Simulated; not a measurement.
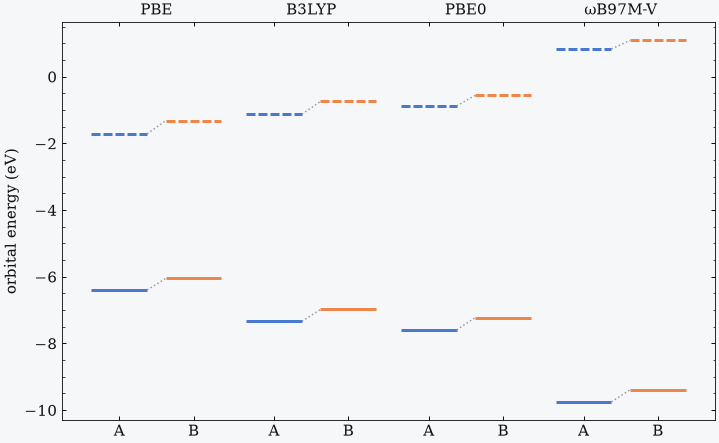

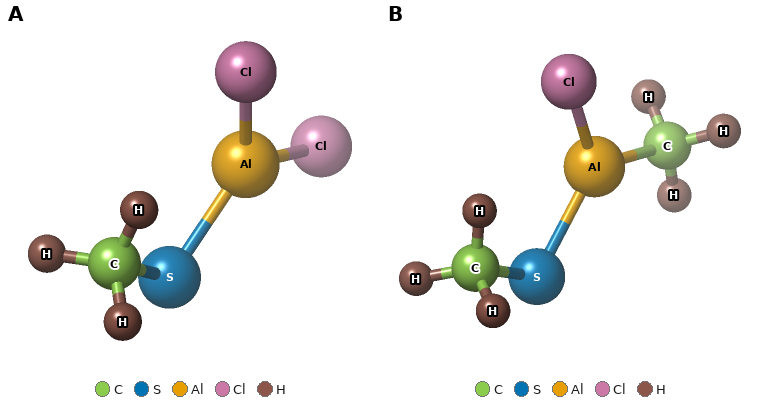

One change: A, CH₃AlCl₂S (SMILES C[S][Al]([Cl])[Cl]), becomes B, C₂H₆AlClS (SMILES C[S][Al]([CH3])[Cl]). Cl on Al is replaced by CH₃. HOMO (solid) and LUMO (dashed) computed in def2-TZVPP at PBE0-D4/def2-TZVP geometries, both minima by their frequencies, gas phase. Empty levels above zero depend strongly on the basis.

> What does the change do to HOMO and LUMO?

PBE: the HOMO rises by 0.35 eV, the LUMO rises by 0.39 eV, and the separation goes from 4.68 to 4.73 eV. B3LYP: the HOMO rises by 0.36 eV, the LUMO rises by 0.38 eV, and the separation goes from 6.21 to 6.24 eV. PBE0: the HOMO rises by 0.37 eV, the LUMO rises by 0.32 eV, and the separation goes from 6.72 to 6.67 eV. ωB97M-V: the HOMO rises by 0.36 eV, the LUMO rises by 0.25 eV, and the separation goes from 10.59 to 10.48 eV.

> Do the functionals agree on the effect?

They agree on the direction for both levels; the HOMO shift lies between 0.35 and 0.37 eV and the LUMO shift between 0.25 and 0.39 eV, while the separations themselves differ by up to 5.9 eV between functionals.

Note: one conformer of each flexible molecule.
